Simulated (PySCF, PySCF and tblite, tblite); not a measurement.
# Ni(allyl)Me(PH3) (C₄H₁₁NiP): a path driven as spin, and NMR exchange

Aim: the barrier and rate of spin in Ni(allyl)Me(PH3) (C₄H₁₁NiP) (`[CH3][Ni+]12(<-[PH3])<-[CH2]=[CH]->1[CH2-]->2`), and what it does to NMR lines.

Programs: PySCF 2.14.0 with density-fitted response routines of our own, and tblite 0.8.0. All values are computed, except where a source is named. Atoms count from 0 throughout.

## (1) The molecule as given

17 atoms, charge 0, multiplicity 1; geometry from: force field or distance geometry start.

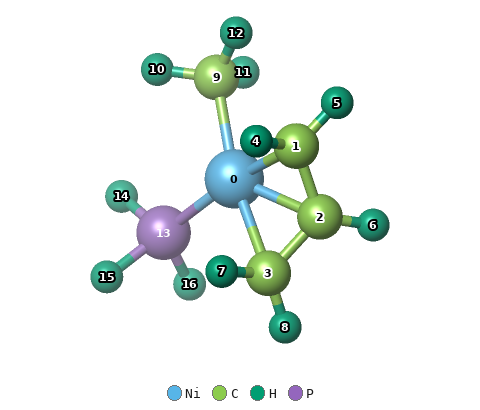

The starting geometry (nickel blue, carbon green, hydrogen teal, phosphorus purple), atoms numbered.

## (2) GFN2-xTB relaxation, start minimum

What the job is given:

```
{"job": {"xc": "GFN2-xTB", "basis": "xTB", "kind": "relax"}, "charge": 0, "multiplicity": 1}
Ni     0.068700     0.000900    -0.083900
C      1.224500    -0.210900     1.436000
C     -0.087400    -0.491300     1.872100
C     -1.096300     0.445400     1.609300
H      1.590400     0.812000     1.547900
H      1.986500    -0.964800     1.627600
H     -0.358900    -1.489000     2.188500
H     -0.835600     1.505000     1.579100
H     -2.116400     0.219300     1.893400
C      1.545000    -0.439800    -1.303300
H      1.574100     0.305100    -2.116700
H      1.266100    -1.409200    -1.754700
H      2.557600    -0.532600    -0.901200
P     -1.432900     0.442200    -1.540100
H     -1.217000     0.385100    -2.902000
H     -2.044700     1.690300    -1.574200
H     -2.630700    -0.255900    -1.587600
```

Launch:

```
> OMP_NUM_THREADS=1 python ens_run.py task.json out
```

One launch serves the whole session.

What it wrote:

```text
step      E/eV     max force
  0    -583.17528    0.928
  1    -583.18469    0.355
  2    -583.18666    0.086
  3    -583.18730    0.060
  4    -583.18767    0.045
  5    -583.18782    0.029
  6    -583.18792    0.028
  7    -583.18798    0.023
  8    -583.18803    0.016
  9    -583.18806    0.009
 10    -583.18807    0.008
 11    -583.18808    0.008
 12    -583.18809    0.009
 13    -583.18811    0.009
 14    -583.18812    0.006
 15    -583.18812    0.007
 16    -583.18813    0.007
 17    -583.18813    0.005
 18    -583.18814    0.004
 19    -583.18814    0.005
 20    -583.18814    0.006
 21    -583.18815    0.006
 22    -583.18815    0.007
 23    -583.18816    0.007
 24    -583.18817    0.009
 25    -583.18818    0.010
 26    -583.18819    0.009
 27    -583.18820    0.011
 28    -583.18821    0.008
 29    -583.18823    0.009
 30    -583.18824    0.010
 31    -583.18825    0.010
 32    -583.18827    0.010
 33    -583.18829    0.014
 34    -583.18832    0.017
 35    -583.18836    0.020
 36    -583.18840    0.018
 37    -583.18843    0.014
 38    -583.18847    0.015
 39    -583.18851    0.019
 40    -583.18855    0.018
 41    -583.18858    0.012
 42    -583.18860    0.011
 43    -583.18862    0.009
 44    -583.18863    0.009
 45    -583.18864    0.008
 46    -583.18864    0.012
 47    -583.18865    0.008
 48    -583.18866    0.007
 49    -583.18867    0.006
 50    -583.18868    0.006
 51    -583.18869    0.006
 52    -583.18869    0.006
 53    -583.18870    0.005
 54    -583.18870    0.005
 55    -583.18870    0.004
 56    -583.18871    0.005
 57    -583.18871    0.005
 58    -583.18871    0.004
 59    -583.18872    0.004
 60    -583.18872    0.004
 61    -583.18872    0.005
 62    -583.18872    0.006
 63    -583.18873    0.006
 64    -583.18873    0.004
 65    -583.18873    0.002
```

The energy fell by 0.013 eV, and the atoms moved 0.05 Å (root mean square).

## (3) Relaxed scan, spin

What the job is given:

```
{"job": {"xc": "GFN2-xTB", "basis": "xTB", "coordinate": [["t", [9, 0, [1, 2, 3], 1], 0.5], ["t", [13, 0, [1, 2, 3], 1], 0.5]], "kind": "drive"}, "charge": 0, "multiplicity": 1}
Ni     0.059700    -0.003271    -0.079997
C      1.231609    -0.211715     1.448329
C     -0.094136    -0.478198     1.876094
C     -1.092385     0.446921     1.621838
H      1.594998     0.817926     1.531985
H      1.992994    -0.959475     1.639668
H     -0.357866    -1.480173     2.206791
H     -0.837928     1.508712     1.571082
H     -2.117739     0.233899     1.899471
C      1.546786    -0.439273    -1.308964
H      1.639569     0.380141    -2.036922
H      1.220051    -1.337039    -1.858500
H      2.542137    -0.638952    -0.905625
P     -1.438988     0.427020    -1.536180
H     -1.216447     0.355132    -2.902531
H     -2.049023     1.670072    -1.590490
H     -2.630321    -0.279718    -1.585946
```

What it wrote:

```text
point  coordinate     E/eV
  0    -66.100     -583.15507
  1    -51.600     -583.07191
  2    -36.900     -582.94364
  3    -22.300     -582.77238
  4     -7.600     -582.55759
  5      7.000     -582.31510
  6     21.900     -582.03598
  7     39.500     -582.49995
  8     54.400     -582.51292
  9     69.400     -582.50944
 10     84.500     -582.51304
 11     99.400     -582.51155
```

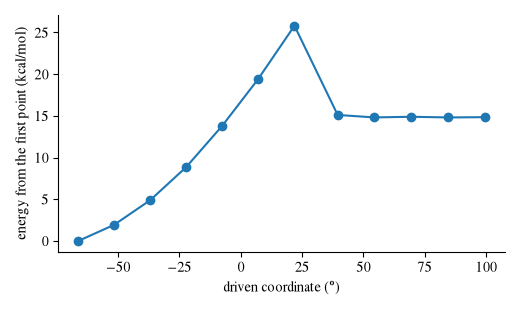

Energy along the scan.

## (4) Nudged elastic band, leg 1

Changed since step 3:

```diff
@@ -1,2 +1,2 @@
-{"job": {"xc": "GFN2-xTB", "basis": "xTB", "coordinate": [["t", [9, 0, [1, 2, 3], 1], 0.5], ["t", [13, 0, [1, 2, 3], 1], 0.5]], "kind": "drive"}, "charge": 0, "multiplicity": 1}
+{"job": {"xc": "GFN2-xTB", "basis": "xTB", "kind": "neb"}, "charge": 0, "multiplicity": 1}
 Ni     0.059700    -0.003271    -0.079997
```

What it wrote:

```text
image   E - E0 / eV
  0       0.0000
  1       0.1548
  2       0.5503
  3       0.8126
  4       0.6851
  5       0.6613
  6       0.6515
```

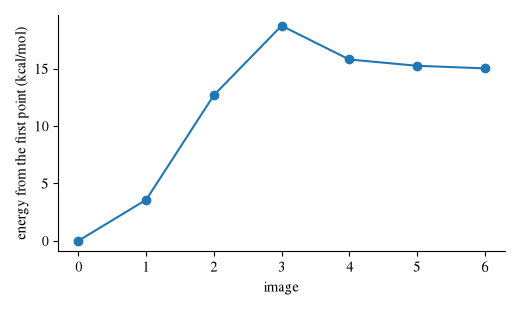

Energy along the band.

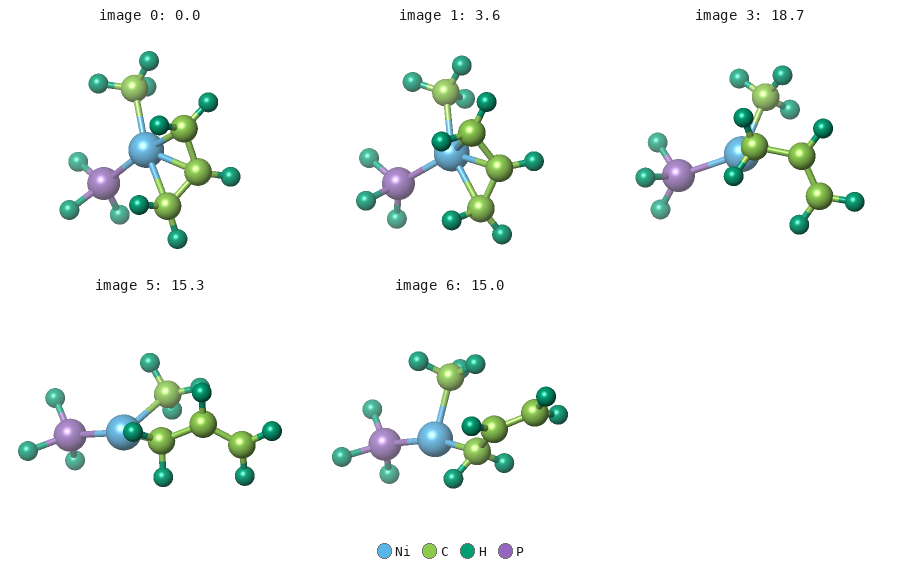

Images along the band, with energies in kcal/mol.

## (5) Saddle search, leg 1

What the job is given:

```
{"job": {"xc": "GFN2-xTB", "basis": "xTB", "kind": "saddle"}, "charge": 0, "multiplicity": 1}
Ni    -0.289483     0.012406    -0.579573
C      0.625981     0.550015     0.980251
C      0.343471    -0.489009     1.968374
C     -0.864035    -0.710656     2.495499
H     -0.078599     1.410157     1.060232
H      1.665574     0.880250     0.960810
H      1.175481    -1.119043     2.260021
H     -1.713498    -0.095707     2.237492
H     -1.045874    -1.513530     3.188304
C      1.116797    -1.204587    -0.967196
H      1.466598    -0.946333    -1.976738
H      0.439505    -2.084479    -1.011778
H      1.973605    -1.448397    -0.343241
P     -1.157037     1.300681    -2.169086
H     -0.499534     1.197711    -3.384985
H     -0.784955     2.624174    -1.970251
H     -2.373996     1.636345    -2.748138
```

What it wrote:

```text
step      E/eV     max force
  0    -582.37611   0.0533
  1    -582.39134   0.0809
  2    -582.40389   0.1079
  3    -582.41953   0.1322
  4    -582.43622   0.1424
  5    -582.45123   0.2773
  6    -582.44374   0.1047
  7    -582.45420   0.0769
  8    -582.46878   0.0966
  9    -582.47800   0.1083
 10    -582.48740   0.1486
 11    -582.49588   0.0953
 12    -582.50635   0.1170
 13    -582.51309   0.1033
 14    -582.51771   0.2669
 15    -582.51598   0.0441
 16    -582.51877   0.0381
 17    -582.52100   0.0671
 18    -582.52186   0.1181
 19    -582.52206   0.0498
 20    -582.52246   0.0517
 21    -582.52243   0.0164
 22    -582.52169   0.0244
 23    -582.52123   0.0543
 24    -582.52172   0.0164
 25    -582.52128   0.0231
 26    -582.52114   0.0105
 27    -582.52095   0.0249
 28    -582.52076   0.0193
 29    -582.52028   0.0732
 30    -582.52069   0.0219
 31    -582.52077   0.0061
 32    -582.52079   0.0159
 33    -582.52079   0.0242
 34    -582.52080   0.0207
 35    -582.52079   0.0395
 36    -582.52100   0.0285
 37    -582.52119   0.0612
 38    -582.52119   0.0106
 39    -582.52137   0.0204
 40    -582.52154   0.0364
 41    -582.52184   0.0164
 42    -582.52209   0.0311
 43    -582.52204   0.0799
 44    -582.52227   0.0132
 45    -582.52243   0.0102
 46    -582.52270   0.0173
 47    -582.52287   0.0312
 48    -582.52303   0.0520
 49    -582.52336   0.0320
 50    -582.52351   0.0645
 51    -582.52353   0.0163
 52    -582.52370   0.0203
 53    -582.52388   0.0308
 54    -582.52403   0.0264
 55    -582.52422   0.0153
 56    -582.52449   0.0265
 57    -582.52449   0.0883
 58    -582.52468   0.0145
 59    -582.52493   0.0180
 60    -582.52507   0.0392
 61    -582.52505   0.0070
 62    -582.52517   0.0042
 63    -582.52526   0.0147
 64    -582.52542   0.0141
 65    -582.52566   0.0175
 66    -582.52587   0.0228
 67    -582.52611   0.0175
 68    -582.52634   0.0238
 69    -582.52649   0.0525
 70    -582.52647   0.0421
lowest wavenumbers (cm-1): -19.6 60.5 68.4 90.4 109.3 115.9
```

The run did not converge, so its numbers are no properties of the molecule.

Point group C1; 1 imaginary mode, 20i cm⁻¹, carried by C3, C9, P13, C1.

## (6) Saddle search, leg 1

What the job is given:

```
{"job": {"xc": "GFN2-xTB", "basis": "xTB", "kind": "saddle"}, "charge": 0, "multiplicity": 1}
Ni    -0.371830    -0.251786    -0.169892
C      0.600384     0.874404     1.039692
C      0.414441    -0.353323     1.776369
C     -0.843228    -0.778933     2.075428
H     -0.154290     1.655288     1.185952
H      1.613143     1.254854     0.956860
H      1.278678    -0.970771     2.001793
H     -1.680370    -0.085770     2.055500
H     -1.025319    -1.727772     2.555213
C      1.006742    -1.274968    -1.040699
H      1.287423    -1.047909    -2.071855
H      0.138903    -1.990293    -1.017245
H      1.866565    -1.698719    -0.520816
P     -1.078641     1.205678    -1.798434
H     -0.267186     1.047455    -2.911557
H     -0.636487     2.494625    -1.545515
H     -2.148929     1.647941    -2.570795
```

What it wrote:

```text
step      E/eV     max force
  0    -582.03598   0.5994
  1    -582.05082   0.3923
  2    -582.08634   0.2497
  3    -582.08259   0.3013
  4    -582.06086   0.2788
  5    -582.04372   0.1758
  6    -582.04279   0.3828
  7    -582.03963   0.2050
  8    -582.04855   0.1032
  9    -582.05086   0.1002
 10    -582.05037   0.3724
 11    -582.04818   0.1092
 12    -582.04452   0.1298
 13    -582.04032   0.1213
 14    -582.03413   0.1725
 15    -582.02615   0.0891
 16    -582.02069   0.1308
 17    -582.01285   0.1607
 18    -582.00091   0.1676
 19    -581.98953   0.1834
 20    -581.98510   0.3772
 21    -581.98944   0.3540
 22    -581.99169   0.2721
 23    -581.99501   0.4630
 24    -582.00222   0.6004
 25    -582.01019   0.6187
 26    -582.02158   0.5965
 27    -582.03535   0.5603
 28    -582.05256   0.5180
 29    -582.07465   0.4625
 30    -582.10165   0.3921
 31    -582.13384   0.3141
 32    -582.17335   0.2322
 33    -582.22356   0.1755
 34    -582.26445   0.2311
 35    -582.30826   0.2036
 36    -582.34141   0.1365
 37    -582.37046   0.1581
 38    -582.39811   0.1580
 39    -582.42028   0.2386
 40    -582.43414   0.2003
 41    -582.44568   0.1385
 42    -582.45458   0.1651
 43    -582.46001   0.1558
 44    -582.46149   0.3017
 45    -582.46358   0.1124
 46    -582.46689   0.0687
 47    -582.46845   0.1095
 48    -582.46867   0.1586
 49    -582.47222   0.1762
 50    -582.47161   0.1991
 51    -582.47242   0.0720
 52    -582.47040   0.0787
 53    -582.46976   0.1132
 54    -582.46900   0.0764
 55    -582.46911   0.1225
 56    -582.46973   0.1065
 57    -582.46935   0.0559
 58    -582.47021   0.0485
 59    -582.47025   0.0756
 60    -582.46989   0.1003
 61    -582.47052   0.1017
 62    -582.47083   0.0139
 63    -582.47092   0.0030
lowest wavenumbers (cm-1): -39.2 50.5 77.9 83.9 98.3 103.3
```

Point group C1; 1 imaginary mode, 39i cm⁻¹, carried by C3, P13, C1. It was not shown to link both ends.

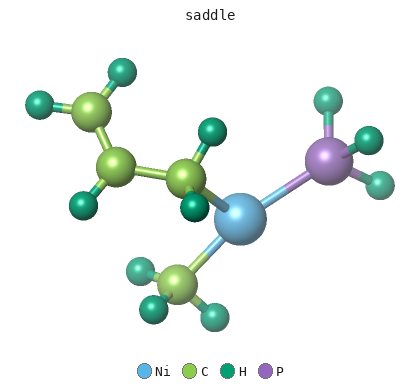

The saddle point.

## (7) Shieldings, start: PBE0/pcSseg-2+pcSseg-1 in cyclohexane

What the job is given:

```
{"job": {"kind": "nmr", "xc": "PBE0", "basis": {"default": "pcSseg-1", "Ni": "pcSseg-2"}, "solvent": "cyclohexane", "pop": false}, "charge": 0, "multiplicity": 1}
Ni     0.059700    -0.003271    -0.079997
C      1.231609    -0.211715     1.448329
C     -0.094136    -0.478198     1.876094
C     -1.092385     0.446921     1.621838
H      1.594998     0.817926     1.531985
H      1.992994    -0.959475     1.639668
H     -0.357866    -1.480173     2.206791
H     -0.837928     1.508712     1.571082
H     -2.117739     0.233899     1.899471
C      1.546786    -0.439273    -1.308964
H      1.639569     0.380141    -2.036922
H      1.220051    -1.337039    -1.858500
H      2.542137    -0.638952    -0.905625
P     -1.438988     0.427020    -1.536180
H     -1.216447     0.355132    -2.902531
H     -2.049023     1.670072    -1.590490
H     -2.630321    -0.279718    -1.585946
```

What it wrote:

```text
coarse grid: 61768 points
cycle   1  E = -1982.4531810385  dE =  2.504e+01  |g| = 9.554e+00  |ddm| = 1.757e+01
cycle   2  E = -1774.6807185145  dE =  2.078e+02  |g| = 4.709e+01  |ddm| = 2.454e+01
cycle   3  E = -1900.1613006279  dE = -1.255e+02  |g| = 3.082e+01  |ddm| = 9.237e+00
cycle   4  E = -1931.1113925920  dE = -3.095e+01  |g| = 2.659e+01  |ddm| = 4.442e+00
cycle   5  E = -1945.5907052744  dE = -1.448e+01  |g| = 2.411e+01  |ddm| = 2.193e+00
cycle   6  E = -1955.5708270310  dE = -9.980e+00  |g| = 2.225e+01  |ddm| = 2.356e+00
cycle   7  E = -1966.5503196994  dE = -1.098e+01  |g| = 1.933e+01  |ddm| = 2.689e+00
cycle   8  E = -1976.5203165240  dE = -9.970e+00  |g| = 1.705e+01  |ddm| = 2.733e+00
cycle   9  E = -1983.1582889477  dE = -6.638e+00  |g| = 1.501e+01  |ddm| = 2.857e+00
cycle  10  E = -1838.6119387085  dE =  1.445e+02  |g| = 1.293e+01  |ddm| = 5.488e+01
cycle  11  E = -1881.4861377931  dE = -4.287e+01  |g| = 3.008e+01  |ddm| = 5.578e+01
...
cycle  51  E = -2008.1307632571  dE = -3.991e-03  |g| = 8.551e-02  |ddm| = 1.327e-01
cycle  52  E = -2008.1319133730  dE = -1.150e-03  |g| = 2.341e-02  |ddm| = 6.808e-02
cycle  53  E = -2008.1320141571  dE = -1.008e-04  |g| = 4.233e-03  |ddm| = 1.804e-02
cycle  54  E = -2008.1320185623  dE = -4.405e-06  |g| = 2.574e-03  |ddm| = 6.475e-03
cycle  55  E = -2008.1320194782  dE = -9.159e-07  |g| = 5.078e-04  |ddm| = 1.917e-03
cycle  56  E = -2008.1320195556  dE = -7.742e-08  |g| = 2.962e-04  |ddm| = 7.542e-04
cycle  57  E = -2008.1320195841  dE = -2.845e-08  |g| = 1.050e-04  |ddm| = 3.612e-04
cycle  58  E = -2008.1320195877  dE = -3.582e-09  |g| = 5.003e-05  |ddm| = 1.475e-04
cycle  59  E = -2008.1320195881  dE = -4.707e-10  |g| = 3.867e-05  |ddm| = 7.437e-05
cycle  60  E = -2008.1320195884  dE = -2.419e-10  |g| = 1.172e-05  |ddm| = 2.848e-05
converged SCF energy = -2008.1320195884

GIAO shielding tensors (ppm)
atom      isotropic    diamagn.    paramagn.     s11        s22        s33       span
  0 Ni   -1985.171    2289.030   -4274.200  -3523.930  -1741.372   -690.211   2833.718
  1 C      121.093     250.482    -129.389     76.065    117.448    169.767     93.702
  2 C       65.201     255.782    -190.580    -13.576     35.829    173.351    186.927
  3 C      120.298     252.240    -131.942     65.187    120.670    175.038    109.851
  4 H       29.282      30.728      -1.446     23.851     25.085     38.911     15.060
  5 H       28.215      30.552      -2.337     24.288     27.088     33.269      8.981
  6 H       26.272      31.422      -5.150     22.666     24.941     31.209      8.542
  7 H       29.924      31.168      -1.244     23.969     25.723     40.079     16.110
  8 H       28.296      30.381      -2.086     24.180     27.099     33.607      9.427
  9 C      191.806     245.977     -54.171    176.396    182.108    216.916     40.520
 10 H       32.050      30.586       1.465     26.109     30.472     39.570     13.461
 11 H       32.575      30.387       2.188     26.859     29.903     40.962     14.103
 12 H       31.543      30.634       0.909     25.282     31.032     38.314     13.032
 13 P      501.586     969.387    -467.801    408.425    521.378    574.955    166.529
 14 H       28.901      29.681      -0.781     24.239     25.522     36.942     12.703
 15 H       28.095      29.526      -1.431     23.189     24.573     36.523     13.334
 16 H       28.248      29.551      -1.303     22.692     24.867     37.184     14.492
```

It took 75 s on 1 thread of Arm Neoverse V2, shared host; peak memory 1.1 GiB.

Key values: HOMO -6.01 eV, LUMO -0.18 eV; dipole 3.23 D.

## (8) Shieldings, saddle of leg 1: PBE0/pcSseg-2+pcSseg-1 in cyclohexane

What the job is given:

```
{"job": {"kind": "nmr", "xc": "PBE0", "basis": {"default": "pcSseg-1", "Ni": "pcSseg-2"}, "solvent": "cyclohexane", "pop": false}, "charge": 0, "multiplicity": 1}
Ni     0.249269     0.085165    -1.125142
C      0.471554     0.454715     0.780475
C      0.219353    -0.567405     1.800505
C     -0.952359    -0.758083     2.402884
H     -0.296792     1.247526     0.844153
H      1.479780     0.882185     0.877478
H      1.062605    -1.184603     2.083759
H     -1.819246    -0.170570     2.148659
H     -1.088897    -1.510160     3.160118
C      1.307464    -1.432267    -0.873131
H      1.533080    -1.440566    -1.967410
H      0.677131    -2.294006    -0.610706
H      2.238344    -1.488902    -0.309098
P     -0.961558     1.657745    -2.054256
H     -1.076094     1.735033    -3.436487
H     -0.716925     3.014037    -1.891414
H     -2.326709     1.770156    -1.830387
```

What it wrote:

```text
coarse grid: 61768 points
cycle   1  E = -1981.3714292266  dE =  2.601e+01  |g| = 9.374e+00  |ddm| = 1.610e+01
cycle   2  E = -1722.0721678277  dE =  2.593e+02  |g| = 4.879e+01  |ddm| = 2.261e+01
cycle   3  E = -1873.4663802892  dE = -1.514e+02  |g| = 3.238e+01  |ddm| = 8.119e+00
cycle   4  E = -1903.7875246471  dE = -3.032e+01  |g| = 2.843e+01  |ddm| = 4.064e+00
cycle   5  E = -1918.8623652267  dE = -1.507e+01  |g| = 2.670e+01  |ddm| = 1.984e+00
cycle   6  E = -1925.7037692876  dE = -6.841e+00  |g| = 2.577e+01  |ddm| = 9.015e-01
cycle   7  E = -1930.7165263376  dE = -5.013e+00  |g| = 2.501e+01  |ddm| = 6.390e-01
cycle   8  E = -1943.4299112254  dE = -1.271e+01  |g| = 2.359e+01  |ddm| = 1.815e+00
cycle   9  E = -1944.5909309615  dE = -1.161e+00  |g| = 2.311e+01  |ddm| = 1.034e+00
cycle  10  E = -1754.2381776300  dE =  1.904e+02  |g| = 1.939e+01  |ddm| = 7.370e+01
cycle  11  E = -1872.2152596465  dE = -1.180e+02  |g| = 2.936e+01  |ddm| = 7.433e+01
...
cycle  40  E = -2008.0854401816  dE = -3.083e-04  |g| = 3.088e-02  |ddm| = 6.052e-02
cycle  41  E = -2008.0856692950  dE = -2.291e-04  |g| = 1.192e-02  |ddm| = 3.050e-02
cycle  42  E = -2008.0856873200  dE = -1.802e-05  |g| = 4.575e-03  |ddm| = 6.728e-03
cycle  43  E = -2008.0856931007  dE = -5.781e-06  |g| = 2.132e-03  |ddm| = 5.367e-03
cycle  44  E = -2008.0856951973  dE = -2.097e-06  |g| = 5.925e-04  |ddm| = 3.942e-03
cycle  45  E = -2008.0856955681  dE = -3.708e-07  |g| = 2.550e-04  |ddm| = 2.141e-03
cycle  46  E = -2008.0856955960  dE = -2.786e-08  |g| = 1.480e-04  |ddm| = 5.165e-04
cycle  47  E = -2008.0856956023  dE = -6.274e-09  |g| = 3.325e-05  |ddm| = 1.989e-04
cycle  48  E = -2008.0856956026  dE = -3.215e-10  |g| = 4.479e-05  |ddm| = 5.748e-05
cycle  49  E = -2008.0856956031  dE = -5.043e-10  |g| = 7.698e-06  |ddm| = 4.971e-05
converged SCF energy = -2008.0856956031

GIAO shielding tensors (ppm)
atom      isotropic    diamagn.    paramagn.     s11        s22        s33       span
  0 Ni   -4455.600    2287.476   -6743.076  -8684.102  -2973.883  -1708.815   6975.287
  1 C      165.621     247.286     -81.665    139.080    150.231    207.552     68.472
  2 C       29.008     254.339    -225.332    -98.733     22.658    163.097    261.830
  3 C       70.103     254.846    -184.743    -41.501     95.523    156.287    197.788
  4 H       29.316      32.619      -3.303     25.236     30.501     32.212      6.975
  5 H       30.451      30.465      -0.013     26.567     28.472     36.314      9.747
  6 H       25.449      31.354      -5.905     22.380     24.937     29.029      6.649
  7 H       26.437      32.745      -6.308     23.261     26.227     29.823      6.562
  8 H       26.762      29.230      -2.467     23.495     25.982     30.811      7.316
  9 C      148.636     249.293    -100.657    120.454    139.342    186.113     65.659
 10 H       32.169      29.210       2.959     26.330     33.606     36.571     10.241
 11 H       30.802      30.889      -0.087     28.205     29.247     34.954      6.750
 12 H       30.990      30.797       0.193     29.516     29.809     33.646      4.130
 13 P      557.488     968.876    -411.389    551.249    554.191    567.023     15.774
 14 H       29.254      28.026       1.228     24.072     26.834     36.855     12.782
 15 H       29.003      28.857       0.146     24.663     26.099     36.248     11.585
 16 H       28.826      29.396      -0.569     24.126     26.045     36.309     12.183
```

Wall time 72 s (1 thread of Arm Neoverse V2, shared host); peak memory 1.2 GiB.

Key values: HOMO -5.52 eV, LUMO -1.33 eV; dipole 4.39 D.

The fields below are evaluated on a grid from the run's orbitals.

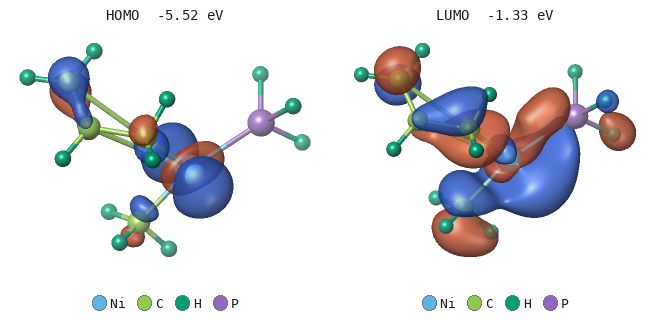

PBE0/pcSseg-2+pcSseg-1 orbitals near the gap, drawn at the value that encloses 70 % of each; the two colours are the two signs.

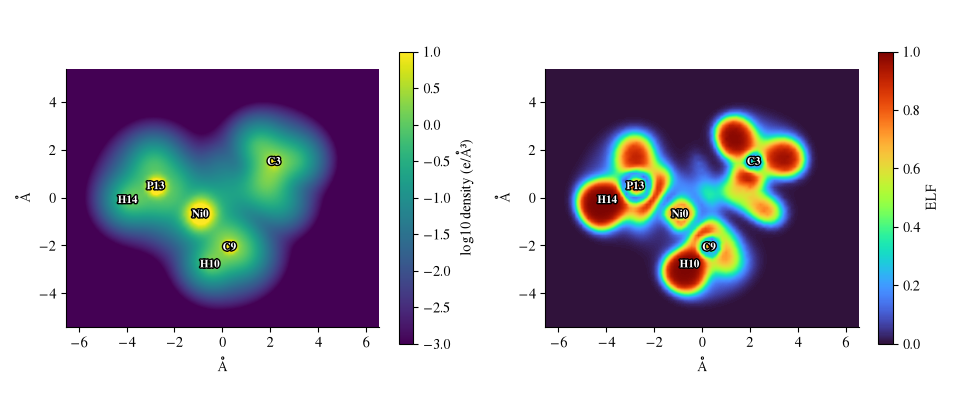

Density (left) and ELF (right) in a plane through or near 6 of the atoms.

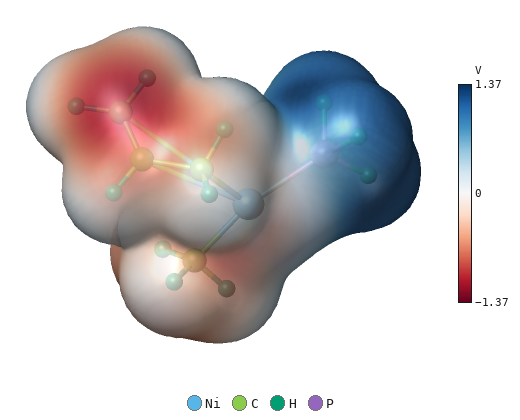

The potential that a unit positive charge feels on the 0.002 e/bohr³ surface, from -1.24 V near C3 to 1.37 V near H14.

[end of part 1 of 2]
